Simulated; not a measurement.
# Nudged elastic band, with input and output: SnH$_{3}$Cl$_{2}$O$_{3}$

SnH$_{3}$Cl$_{2}$O$_{3}$, multiplicity 2, computed with UKS PBE/def2-SVP.

It belongs to a series of runs on one base structure; here: band between the two ends. Figures and captions count atoms from 1; the log counts them from 0 in places.

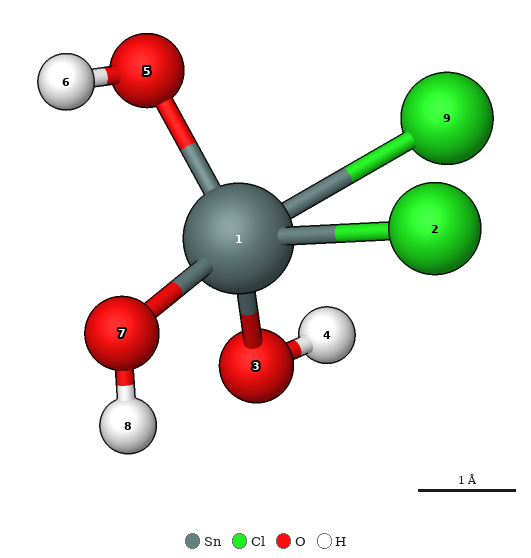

The starting structure (ball-and-stick view, seen at a tilt; atoms are numbered from 1 in the order of the input). Sticks mark near contacts.

### Results in brief

```tsv
quantity	value
outcome	converged
highest image above the start	0.177 eV
highest image above the end	0.195 eV
hardware	4 threads of Arm Neoverse V2, 24 GiB of memory available, shared host
wall time	5.5 min (CPU time 21 min)
peak memory	0.3 GiB
```

### Remarks

Whether the highest image is a saddle point, and of what order, was not checked.

### The input
```yaml
crystal:
  periodic: [false, false, false]
  atoms:
    - { symbol: Sn, position_ang: [-0.200149, -0.153765, 0.477947] }
    - { symbol: Cl, position_ang: [-0.769118, -1.187017, 2.69996] }
    - { symbol: O, position_ang: [1.620769, -0.654396, -0.165038] }
    - { symbol: H, position_ang: [2.259326, -0.279979, 0.477152] }
    - { symbol: O, position_ang: [-1.057491, 1.620867, 0.201118] }
    - { symbol: H, position_ang: [-1.744217, 1.477626, -0.484425] }
    - { symbol: O, position_ang: [-1.358226, -1.309824, -0.677014] }
    - { symbol: H, position_ang: [-0.813117, -2.054014, -1.004291] }
    - { symbol: Cl, position_ang: [0.969921, 0.892001, 2.651791] }
magnetization:
  spin_polarized: true
  initial_magnetization: 1
basis:
  gaussian: { orbitals: def2-SVP }
hamiltonian:
  xc: pbe
neb:
  order_check: false
  images: 5
  f_tol: 0.03
  max_iterations: 60
  final_atoms:
    - { symbol: Sn, position_ang: [-0.16215396, 0.10450763, 0.32787383] }
    - { symbol: Cl, position_ang: [-0.69903502, 0.08862259, 2.77212411] }
    - { symbol: O, position_ang: [1.74110332, 0.60541428, 0.08558554] }
    - { symbol: H, position_ang: [2.2531715, -0.04438137, 0.61283151] }
    - { symbol: O, position_ang: [-1.12972932, 1.71923564, -0.31021523] }
    - { symbol: H, position_ang: [-2.02018046, 1.44326334, -0.6094895] }
    - { symbol: O, position_ang: [-1.11657774, -1.39303108, -0.57604555] }
    - { symbol: H, position_ang: [-0.84070596, -2.21101937, -0.1097305] }
    - { symbol: Cl, position_ang: [0.88180565, -1.96111266, 1.98426579] }
  initial_path:
    images:
      - { positions_ang: [[-0.200149, -0.153765, 0.477947], [-0.769118, -1.187017, 2.69996], [1.620769, -0.654396, -0.165038], [2.259326, -0.279979, 0.477152], [-1.057491, 1.620867, 0.201118], [-1.744217, 1.477626, -0.484425], [-1.358226, -1.309824, -0.677014], [-0.813117, -2.054014, -1.004291], [0.969921, 0.892001, 2.651791]] }
      - { positions_ang: [[-0.13228915, -0.08994167, 0.32451708], [-0.52644062, -0.84681105, 2.68978717], [1.70114223, -0.39341506, -0.30965014], [2.2403141, -0.45485, 0.05745346], [-1.02029182, 1.63448568, -0.04192239], [-1.79420259, 1.46095162, -0.58462707], [-1.19582887, -1.38217139, -0.70873193], [-0.9845703, -2.05609998, -0.68489156], [0.61986502, 0.47935086, 3.43526537]] }
      - { positions_ang: [[-0.0644293, -0.02611833, 0.17108716], [-0.28376325, -0.5066051, 2.67961433], [1.78151546, -0.13243413, -0.45426227], [2.22130221, -0.62972101, -0.36224508], [-0.98309263, 1.64810436, -0.28496277], [-1.84418818, 1.44427725, -0.68482914], [-1.03343175, -1.45451879, -0.74044985], [-1.15602359, -2.05818596, -0.36549213], [0.26980904, 0.06670071, 4.21873975]] }
      - { positions_ang: [[0.00343054, 0.037705, 0.01765724], [-0.04108587, -0.16639916, 2.6694415], [1.86188869, 0.12854681, -0.59887441], [2.20229031, -0.80459201, -0.78194362], [-0.94589345, 1.66172304, -0.52800316], [-1.89417377, 1.42760287, -0.78503121], [-0.87103462, -1.52686618, -0.77216778], [-1.32747689, -2.06027194, -0.04609269], [-0.08024693, -0.34594943, 5.00221412]] }
      - { positions_ang: [[-0.05176429, 0.05997255, 0.12106277], [-0.26040226, -0.08139191, 2.70366904], [1.8216269, 0.28750263, -0.37072109], [2.21925071, -0.55118846, -0.31701857], [-1.00717207, 1.68089391, -0.45540719], [-1.936176, 1.43282303, -0.72651731], [-0.95288233, -1.48225448, -0.7067937], [-1.16521992, -2.11052109, -0.06730529], [0.24043726, -0.88433718, 3.99623135]] }
      - { positions_ang: [[-0.10695913, 0.08224009, 0.2244683], [-0.47971864, 0.00361534, 2.73789657], [1.78136511, 0.44645845, -0.14256777], [2.2362111, -0.29778492, 0.14790647], [-1.0684507, 1.70006477, -0.38281121], [-1.97817823, 1.43804319, -0.6680034], [-1.03473004, -1.43764278, -0.64141963], [-1.00296294, -2.16077023, -0.0885179], [0.56112146, -1.42272492, 2.99024857]] }
      - { positions_ang: [[-0.16215396, 0.10450763, 0.32787383], [-0.69903502, 0.08862259, 2.77212411], [1.74110332, 0.60541428, 0.08558554], [2.2531715, -0.04438137, 0.61283151], [-1.12972932, 1.71923564, -0.31021523], [-2.02018046, 1.44326334, -0.6094895], [-1.11657774, -1.39303108, -0.57604555], [-0.84070596, -2.21101937, -0.1097305], [0.88180565, -1.96111266, 1.98426579]] }
```

Run as:
```bash
dft run input.yaml --threads 4 --pin off --max-ram 5120MiB --backend cpu --events-out ev --progress --plain --runs-dir out
```

### What the program printed
```
Engine: dft, aarch64-unknown-linux-gnu
Functional definition: PBE
  parameter kappa = 0.804
  parameter beta = 0.06672455060314922
  exchange = pbe_x(kappa = kappa, mu = beta*pi^2/3)
  correlation = pbe_c(beta = beta)
1284 factors; their error is unknown
mean field evaluation 1: about -37021.1479 eV, gradient 6.8e1 eV
mean field evaluation 2: about -36877.1182 eV, gradient 1.8e2 eV
mean field evaluation 4: about -37028.3517 eV, gradient 3.5e1 eV
mean field evaluation 8: about -37038.2490 eV, gradient 3.0e0 eV
mean field evaluation 16: about -37038.2631 eV, gradient 4.4e-3 eV
mean field evaluation 32: about -37038.1801 eV, gradient 1.2e0 eV
mean field -37038.26312991 eV, -1361.1310645878 hartree, gradient 3.6e-5 eV, S^2 0.751570; 6 other end points of the search recorded, 0 dependent functions left out
the calculation of the forces begins
reference -37038.26316961 eV, -1361.1310660466 hartree; 42, 41 occupied and 77, 78 virtual orbitals, 1284 factors
1284 factors; their error is unknown
mean field evaluation 64: about -37038.2818 eV, gradient 8.8e-3 eV
mean field evaluation 96: about -37037.2772 eV, gradient 2.3e0 eV
mean field -37038.28179100 eV, -1361.1317503702 hartree, gradient 6.2e-6 eV, S^2 0.751578; 6 other end points of the search recorded, 0 dependent functions left out
[... from here on the field's lines of each further geometry are left out, up to the last ...]
NEB iter   1: max|band force component| = 4.510e1 eV/Å  barrier→ = 12.7079 eV  barrier← = 12.7265 eV  Δτ_max = 0.2000 Å  (600 SCF iters)
NEB iter   2: max|band force component| = 6.528e0 eV/Å  barrier→ = 3.0077 eV  barrier← = 3.0264 eV  Δτ_max = 0.1994 Å  (256 SCF iters)
NEB iter   3: max|band force component| = 4.400e0 eV/Å  barrier→ = 1.9735 eV  barrier← = 1.9922 eV  Δτ_max = 0.2000 Å  (258 SCF iters)
NEB iter   4: max|band force component| = 4.001e0 eV/Å  barrier→ = 1.4187 eV  barrier← = 1.4373 eV  Δτ_max = 0.1009 Å  (197 SCF iters)
NEB iter   5: max|band force component| = 1.676e0 eV/Å  barrier→ = 1.1805 eV  barrier← = 1.1992 eV  Δτ_max = 0.2000 Å  (184 SCF iters)
NEB iter   6: max|band force component| = 1.378e0 eV/Å  barrier→ = 0.8464 eV  barrier← = 0.8650 eV  Δτ_max = 0.2000 Å  (202 SCF iters)
NEB iter   7: max|band force component| = 4.603e0 eV/Å  barrier→ = 1.6879 eV  barrier← = 1.7065 eV  Δτ_max = 0.0998 Å  (207 SCF iters)
NEB iter   8: max|band force component| = 1.820e0 eV/Å  barrier→ = 0.8348 eV  barrier← = 0.8534 eV  Δτ_max = 0.2000 Å  (196 SCF iters)
NEB iter   9: max|band force component| = 1.451e0 eV/Å  barrier→ = 0.6095 eV  barrier← = 0.6282 eV  Δτ_max = 0.2000 Å  (199 SCF iters)
NEB iter  10: max|band force component| = 4.425e-1 eV/Å  barrier→ = 0.5858 eV  barrier← = 0.6045 eV  CI = image 4  Δτ_max = 0.1998 Å  (201 SCF iters)
NEB iter  11: max|band force component| = 2.145e-1 eV/Å  barrier→ = 0.6133 eV  barrier← = 0.6320 eV  CI = image 4  Δτ_max = 0.2000 Å  (203 SCF iters)
NEB iter  12: max|band force component| = 3.236e-1 eV/Å  barrier→ = 0.6145 eV  barrier← = 0.6332 eV  CI = image 4  Δτ_max = 0.1017 Å  (201 SCF iters)
NEB iter  13: max|band force component| = 2.961e-1 eV/Å  barrier→ = 0.5987 eV  barrier← = 0.6174 eV  CI = image 4  Δτ_max = 0.2000 Å  (186 SCF iters)
NEB iter  14: max|band force component| = 2.481e-1 eV/Å  barrier→ = 0.5714 eV  barrier← = 0.5901 eV  CI = image 4  Δτ_max = 0.2000 Å  (197 SCF iters)
NEB iter  15: max|band force component| = 1.934e-1 eV/Å  barrier→ = 0.5435 eV  barrier← = 0.5622 eV  CI = image 4  Δτ_max = 0.2000 Å  (188 SCF iters)
NEB iter  16: max|band force component| = 1.917e-1 eV/Å  barrier→ = 0.5153 eV  barrier← = 0.5340 eV  CI = image 4  Δτ_max = 0.2000 Å  (185 SCF iters)
NEB iter  17: max|band force component| = 2.507e-1 eV/Å  barrier→ = 0.4808 eV  barrier← = 0.4994 eV  CI = image 4  Δτ_max = 0.1002 Å  (185 SCF iters)
NEB iter  18: max|band force component| = 2.698e-1 eV/Å  barrier→ = 0.4607 eV  barrier← = 0.4794 eV  CI = image 4  Δτ_max = 0.1008 Å  (181 SCF iters)
NEB iter  19: max|band force component| = 4.564e-1 eV/Å  barrier→ = 0.4383 eV  barrier← = 0.4570 eV  CI = image 4  Δτ_max = 0.0500 Å  (175 SCF iters)
NEB iter  20: max|band force component| = 1.702e-1 eV/Å  barrier→ = 0.4262 eV  barrier← = 0.4449 eV  CI = image 4  Δτ_max = 0.1004 Å  (177 SCF iters)
NEB iter  21: max|band force component| = 1.954e-1 eV/Å  barrier→ = 0.4003 eV  barrier← = 0.4189 eV  CI = image 4  Δτ_max = 0.2000 Å  (173 SCF iters)
NEB iter  22: max|band force component| = 2.265e-1 eV/Å  barrier→ = 0.3420 eV  barrier← = 0.3606 eV  CI = image 4  Δτ_max = 0.2000 Å  (176 SCF iters)
NEB iter  23: max|band force component| = 3.055e-1 eV/Å  barrier→ = 0.2772 eV  barrier← = 0.2958 eV  CI = image 4  Δτ_max = 0.1013 Å  (171 SCF iters)
NEB iter  24: max|band force component| = 3.386e-1 eV/Å  barrier→ = 0.2443 eV  barrier← = 0.2630 eV  CI = image 4  Δτ_max = 0.2000 Å  (166 SCF iters)
NEB iter  25: max|band force component| = 3.544e-1 eV/Å  barrier→ = 0.1935 eV  barrier← = 0.2122 eV  CI = image 4  Δτ_max = 0.2000 Å  (171 SCF iters)
NEB iter  26: max|band force component| = 3.375e-1 eV/Å  barrier→ = 0.1866 eV  barrier← = 0.2052 eV  CI = image 4  Δτ_max = 0.0716 Å  (169 SCF iters)
NEB iter  27: max|band force component| = 1.469e-1 eV/Å  barrier→ = 0.1809 eV  barrier← = 0.1996 eV  CI = image 4  Δτ_max = 0.1067 Å  (163 SCF iters)
NEB iter  28: max|band force component| = 5.638e-2 eV/Å  barrier→ = 0.1799 eV  barrier← = 0.1986 eV  CI = image 4  Δτ_max = 0.0548 Å  (170 SCF iters)
NEB iter  29: max|band force component| = 5.776e-2 eV/Å  barrier→ = 0.1786 eV  barrier← = 0.1973 eV  CI = image 4  Δτ_max = 0.0274 Å  (159 SCF iters)
NEB iter  30: max|band force component| = 6.574e-2 eV/Å  barrier→ = 0.1781 eV  barrier← = 0.1967 eV  CI = image 4  Δτ_max = 0.0273 Å  (156 SCF iters)
NEB iter  31: max|band force component| = 6.464e-2 eV/Å  barrier→ = 0.1775 eV  barrier← = 0.1962 eV  CI = image 4  Δτ_max = 0.0273 Å  (156 SCF iters)
NEB iter  32: max|band force component| = 4.452e-2 eV/Å  barrier→ = 0.1771 eV  barrier← = 0.1958 eV  CI = image 4  Δτ_max = 0.0546 Å  (153 SCF iters)
the calculation of the forces begins
reference -37038.13302136 eV, -1361.1262831868 hartree; 42, 41 occupied and 77, 78 virtual orbitals, 1284 factors
1284 factors; their error is unknown
mean field evaluation 1632: about -37038.0864 eV, gradient 6.6e-4 eV
mean field -37038.08636357 eV, -1361.1245685445 hartree, gradient 1.3e-5 eV, S^2 0.751372; 7 other end points of the search recorded, 0 dependent functions left out
the calculation of the forces begins
reference -37038.08640353 eV, -1361.1245700129 hartree; 42, 41 occupied and 77, 78 virtual orbitals, 1284 factors
NEB iter  33: max|band force component| = 1.632e-2 eV/Å  barrier→ = 0.1768 eV  barrier← = 0.1954 eV  CI = image 4  Δτ_max = 0.0000 Å  (729 SCF iters)
```

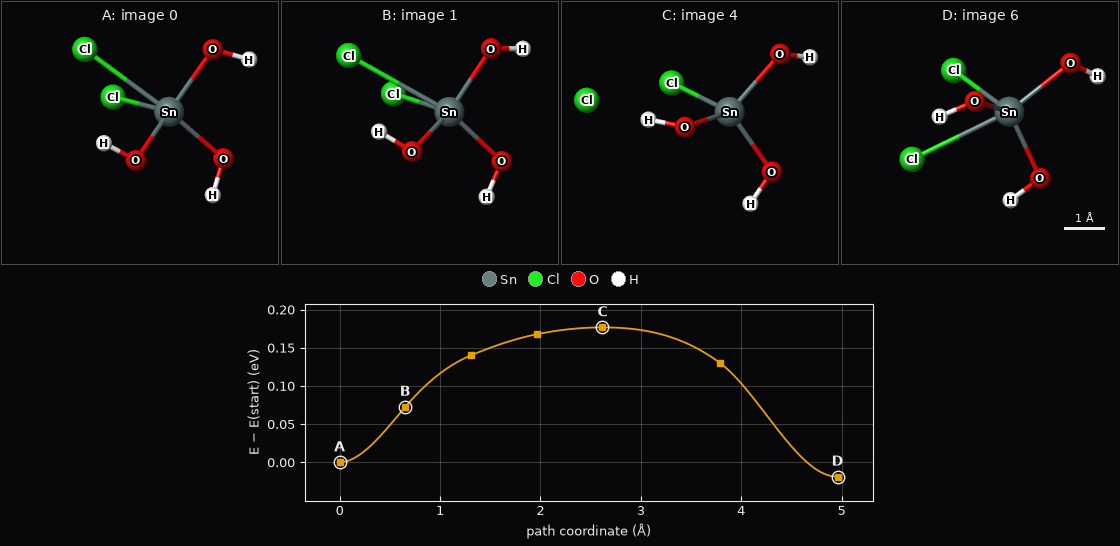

Images of the last band (counted from 0; ball-and-stick, seen at a tilt) above the energy along the path; the line is a cubic interpolation that uses the forces. The highest image is number 4, 0.177 eV above the start and 0.195 eV above the end (the climbing image); the end lies 0.019 eV below the start. The path is 4.96 Å long. The band converged in 33 iterations.

```
Total energy: -37038.08640353 eV, -1361.1245700129 hartree
Atom 0 at    -0.291599    -0.022821     0.158770 Å, force     0.003814     0.002711    -0.000803 eV/Å
Atom 1 at    -1.031877    -0.204506     2.484587 Å, force     0.000403    -0.000827     0.000321 eV/Å
Atom 2 at     1.673685    -0.181295     0.148131 Å, force    -0.003889    -0.002232     0.004954 eV/Å
Atom 3 at     1.931299    -0.301436     1.102168 Å, force    -0.002317     0.001919    -0.005192 eV/Å
Atom 4 at    -0.906115     1.733763    -0.525380 Å, force     0.000123     0.000860    -0.001389 eV/Å
Atom 5 at    -1.826977     1.646099    -0.846655 Å, force     0.000953    -0.000194     0.000320 eV/Å
Atom 6 at    -1.286817    -1.399999    -0.880330 Å, force    -0.003563    -0.001428    -0.000253 eV/Å
Atom 7 at    -0.890369    -2.281167    -0.723831 Å, force     0.003503     0.000334     0.000383 eV/Å
Atom 8 at     1.536469    -0.637138     3.259739 Å, force     0.000973    -0.001143     0.001660 eV/Å
Dipole moment:    -0.409404    -0.232843    -0.252625 e Å
this run last wrote the band of iteration 33 to [file]
```

### The last band as extended XYZ (Å, eV, eV/Å)
```
9
Properties=species:S:1:pos:R:3:forces:R:3 image=0 energy=-37038.26313
Sn   -0.2001   -0.1538    0.4779    0.0180   0.0076   0.0223
Cl   -0.7691   -1.1870    2.7000   -0.0038  -0.0005   0.0024
O     1.6208   -0.6544   -0.1650   -0.0065   0.0002  -0.0052
H     2.2593   -0.2800    0.4772    0.0022   0.0009   0.0022
O    -1.0575    1.6209    0.2011    0.0011   0.0003   0.0000
H    -1.7442    1.4776   -0.4844   -0.0051   0.0027  -0.0037
O    -1.3582   -1.3098   -0.6770   -0.0027  -0.0040  -0.0039
H    -0.8131   -2.0540   -1.0043   -0.0012  -0.0054  -0.0071
Cl    0.9699    0.8920    2.6518   -0.0019  -0.0019  -0.0071
9
Properties=species:S:1:pos:R:3:forces:R:3 image=1 energy=-37038.19038
Sn   -0.2215   -0.1694    0.3313    0.0170  -0.0125   0.0240
Cl   -0.9238   -0.9582    2.5776   -0.0130  -0.0460   0.0223
O     1.6793   -0.5628   -0.0795    0.0088  -0.0291  -0.0115
H     2.1550   -0.2359    0.7181    0.0317  -0.0258  -0.0346
O    -0.9513    1.6445   -0.0153    0.0106   0.0070   0.0525
H    -1.8630    1.5348   -0.3585    0.0235  -0.0124  -0.0062
O    -1.3101   -1.3713   -0.8360    0.0052   0.0229   0.0179
H    -0.8517   -2.2320   -0.9218   -0.0003   0.0275  -0.0047
Cl    1.1948    0.7017    2.7614   -0.0835   0.0686  -0.0597
9
Properties=species:S:1:pos:R:3:forces:R:3 image=2 energy=-37038.12288
Sn   -0.2734   -0.1723    0.1986   -0.0008  -0.0220   0.0006
Cl   -0.9926   -0.7744    2.4652   -0.0021  -0.0118   0.0001
O     1.6786   -0.4282    0.0485    0.0087  -0.0114  -0.0002
H     2.0141   -0.1993    0.9528    0.0046  -0.0073  -0.0099
O    -0.9206    1.6574   -0.2127    0.0107   0.0008   0.0186
H    -1.8815    1.6158   -0.3985    0.0063   0.0007   0.0147
O    -1.2694   -1.4170   -0.9942   -0.0007   0.0049  -0.0067
H    -0.8424   -2.2974   -0.9646   -0.0046   0.0052  -0.0056
Cl    1.3948    0.3668    3.0821   -0.0221   0.0409  -0.0115
9
Properties=species:S:1:pos:R:3:forces:R:3 image=3 energy=-37038.09531
Sn   -0.2943   -0.1165    0.1561    0.0033  -0.0118  -0.0094
Cl   -1.0330   -0.4839    2.4611   -0.0026  -0.0064  -0.0009
O     1.6708   -0.2755    0.1196    0.0005  -0.0060   0.0060
H     1.9503   -0.1816    1.0697    0.0001  -0.0029  -0.0069
O    -0.9520    1.6607   -0.4300    0.0045   0.0034   0.0090
H    -1.8982    1.5864   -0.6714    0.0015   0.0017   0.0082
O    -1.2415   -1.4699   -0.9546   -0.0034  -0.0018  -0.0053
H    -0.8215   -2.3448   -0.8262   -0.0020   0.0025  -0.0033
Cl    1.5270   -0.0233    3.2529   -0.0020   0.0212   0.0027
9
Properties=species:S:1:pos:R:3:forces:R:3 image=4 energy=-37038.08636
Sn   -0.2916   -0.0228    0.1588    0.0038   0.0027  -0.0008
Cl   -1.0319   -0.2045    2.4846    0.0004  -0.0008   0.0003
O     1.6737   -0.1813    0.1481   -0.0039  -0.0022   0.0050
H     1.9313   -0.3014    1.1022   -0.0023   0.0019  -0.0052
O    -0.9061    1.7338   -0.5254    0.0001   0.0009  -0.0014
H    -1.8270    1.6461   -0.8467    0.0010  -0.0002   0.0003
O    -1.2868   -1.4000   -0.8803   -0.0036  -0.0014  -0.0003
H    -0.8904   -2.2812   -0.7238    0.0035   0.0003   0.0004
Cl    1.5365   -0.6371    3.2597    0.0010  -0.0011   0.0017
9
Properties=species:S:1:pos:R:3:forces:R:3 image=5 energy=-37038.13298
Sn   -0.2491    0.0919    0.2373    0.0026   0.0009  -0.0009
Cl   -0.8279    0.1615    2.6250    0.0002   0.0400   0.0030
O     1.7151    0.1295    0.0316    0.0029   0.0353  -0.0025
H     2.0416   -0.3264    0.8473    0.0095   0.0060  -0.0017
O    -0.9823    1.7663   -0.5293   -0.0051  -0.0004  -0.0049
H    -1.9209    1.6257   -0.7683   -0.0060  -0.0085  -0.0078
O    -1.3041   -1.3825   -0.5891    0.0143  -0.0058   0.0220
H    -0.8923   -2.2493   -0.3971    0.0145  -0.0001   0.0264
Cl    1.3275   -1.4652    2.7199   -0.0329  -0.0672  -0.0336
9
Properties=species:S:1:pos:R:3:forces:R:3 image=6 energy=-37038.28179
Sn   -0.1622    0.1045    0.3279   -0.0070   0.0059   0.0063
Cl   -0.6990    0.0886    2.7721    0.0045  -0.0052  -0.0031
O     1.7411    0.6054    0.0856   -0.0024   0.0101  -0.0088
H     2.2532   -0.0444    0.6128    0.0064  -0.0031   0.0027
O    -1.1297    1.7192   -0.3102   -0.0034  -0.0009  -0.0019
H    -2.0202    1.4433   -0.6095    0.0127  -0.0044   0.0041
O    -1.1166   -1.3930   -0.5760   -0.0089  -0.0055  -0.0088
H    -0.8407   -2.2110   -0.1097    0.0017   0.0035  -0.0007
Cl    0.8818   -1.9611    1.9843   -0.0035  -0.0004   0.0102
```
